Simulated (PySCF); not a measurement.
## NMR shielding calculation, with input and output: C$_{2}$H$_{5}$F$_{3}$GeS

System: C$_{2}$H$_{5}$F$_{3}$GeS, SMILES C[S][GeH2][C](F)(F)F.
Method: GIAO PBE0/pcSseg-1 NMR shielding, non-relativistic, gas phase (PySCF 2.14.0).

The geometry comes from this level: GFN2-xTB. Figures and captions count atoms from 1; the log counts them from 0 in places.

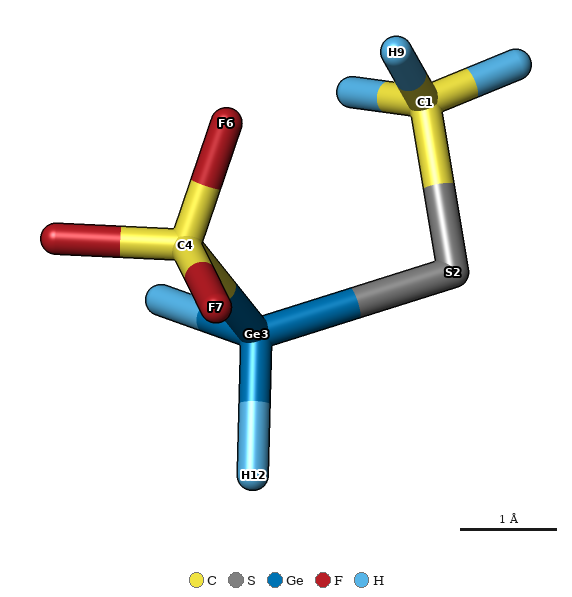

*The input geometry (stick view, seen at a tilt; atoms are numbered from 1 in the order of the input). Sticks mark near contacts.*

Bond lengths as drawn: C–F 1.34 to 1.35 Å, C–Ge 2.03 Å, C–H 1.08 to 1.09 Å, C–S 1.83 Å, Ge–H 1.50 to 1.51 Å and Ge–S 2.20 Å.

## The input
```
{"job": {"kind": "nmr", "xc": "PBE0", "basis": "pcSseg-1", "pop": true}, "charge": 0, "multiplicity": 1}
C      1.989106     0.749400     0.257551
S      1.203526     0.197387     1.818853
Ge    -0.438414    -1.019462     1.012938
C     -1.750068     0.094937    -0.066331
F     -2.379000    -0.656383    -0.986179
F     -1.174103     1.109017    -0.740772
F     -2.699504     0.639109     0.710024
H      2.895548     1.267205     0.551826
H      1.331706     1.430762    -0.273046
H      2.239843    -0.109320    -0.359173
H      0.024902    -2.074069     0.031305
H     -1.242343    -1.629268     2.123384
```

The first line tells a small driver script what to run in PySCF; the rest is the geometry in Å.

Hardware: 1 CPU thread, shared host.

Run as:
```bash
OMP_NUM_THREADS=1 python <driver script> task.json out
```

## The program's output
```
coarse grid: 52352 points
cycle   1  E = -2852.7524777061  dE =  1.432e-01  |g| = 1.194e+00  |ddm| = 3.185e+00
cycle   2  E = -2852.5609588509  dE =  1.915e-01  |g| = 1.600e+00  |ddm| = 1.447e+00
cycle   3  E = -2852.9153539840  dE = -3.544e-01  |g| = 1.490e-01  |ddm| = 9.743e-01
cycle   4  E = -2852.9186962566  dE = -3.342e-03  |g| = 5.604e-02  |ddm| = 1.208e-01
cycle   5  E = -2852.9190227693  dE = -3.265e-04  |g| = 8.104e-03  |ddm| = 3.114e-02
cycle   6  E = -2852.9190339316  dE = -1.116e-05  |g| = 2.579e-03  |ddm| = 1.025e-02
cycle   7  E = -2852.9190355147  dE = -1.583e-06  |g| = 6.680e-04  |ddm| = 2.890e-03
final grid: 108872 points
cycle   8  E = -2852.9190641975  dE =  3.079e-09  |g| = 8.549e-04  |ddm| = 1.269e-03
cycle   9  E = -2852.9190640843  dE =  1.132e-07  |g| = 1.226e-03  |ddm| = 1.086e-03
cycle  10  E = -2852.9190643135  dE = -2.292e-07  |g| = 6.669e-05  |ddm| = 6.118e-04
cycle  11  E = -2852.9190643144  dE = -9.518e-10  |g| = 1.043e-05  |ddm| = 7.204e-05
```

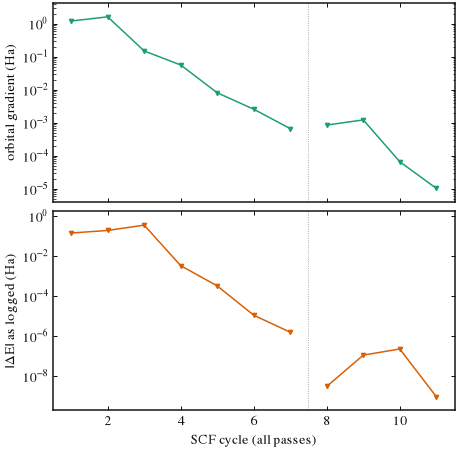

*Convergence of the self-consistent field: orbital gradient and size of the energy change against the SCF cycle. The dotted line marks the change from a coarse to the final integration grid.*

The first 7 cycles use a coarse grid, the final grid takes over at cycle 8, and the field converges after 11 cycles in all.

```
converged SCF energy = -2852.9190643144

GIAO shielding tensors (ppm)
atom      isotropic    diamagn.    paramagn.     s11        s22        s33       span
  0 C      170.816     250.877     -80.061    159.121    162.943    190.384     31.263
  1 S      688.377    1056.523    -368.146    597.873    638.983    828.277    230.404
  2 Ge    1410.000    2755.545   -1345.545   1283.098   1407.903   1538.998    255.900
  3 C       46.377     246.165    -199.789     38.170     44.538     56.422     18.252
  4 F      234.321     473.867    -239.546    139.931    237.680    325.352    185.421
  5 F      241.802     477.294    -235.492    150.847    236.110    338.449    187.601
  6 F      237.180     472.764    -235.584    144.634    237.398    329.508    184.874
  7 H       29.561      28.396       1.165     23.658     26.292     38.735     15.077
  8 H       29.006      31.178      -2.172     22.119     28.850     36.048     13.930
  9 H       29.595      30.610      -1.014     24.257     27.510     37.019     12.761
 10 H       26.713      28.567      -1.854     19.865     22.483     37.790     17.924
 11 H       26.866      27.576      -0.710     20.137     21.847     38.615     18.478
```

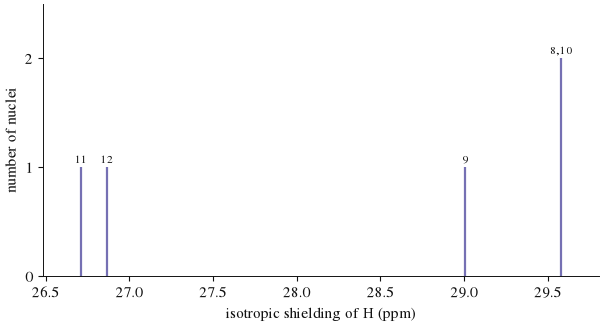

*Isotropic shieldings of the hydrogen nuclei in this fixed geometry, labelled by atom number; shielding grows to the right, so chemical shift grows to the left.*

The least shielded is H11 (26.7 ppm), the most shielded H10 (29.6 ppm).

## Results in brief

| quantity | value |
| --- | --- |
| outcome | converged |
| total energy | −2852.919064 hartree |
| HOMO | −7.32 eV |
| LUMO | −0.20 eV |
| dipole moment | 2.07 D |
| isotropic shielding, C | 46.4 to 170.8 ppm |
| isotropic shielding, S | 688.4 ppm |
| isotropic shielding, Ge | 1410.0 ppm |
| isotropic shielding, F | 234.3 to 241.8 ppm |
| isotropic shielding, H | 26.7 to 29.6 ppm |
| wall time | 19 s |
| peak memory | 0.82 GiB |

## Remarks

Settings chosen away from the usual ones: PBE0/pcSseg-1. Spin–orbit coupling is left out, which matters for the heavy atoms.

Hardware: one thread of Arm Neoverse V2. The machine was shared with other jobs.
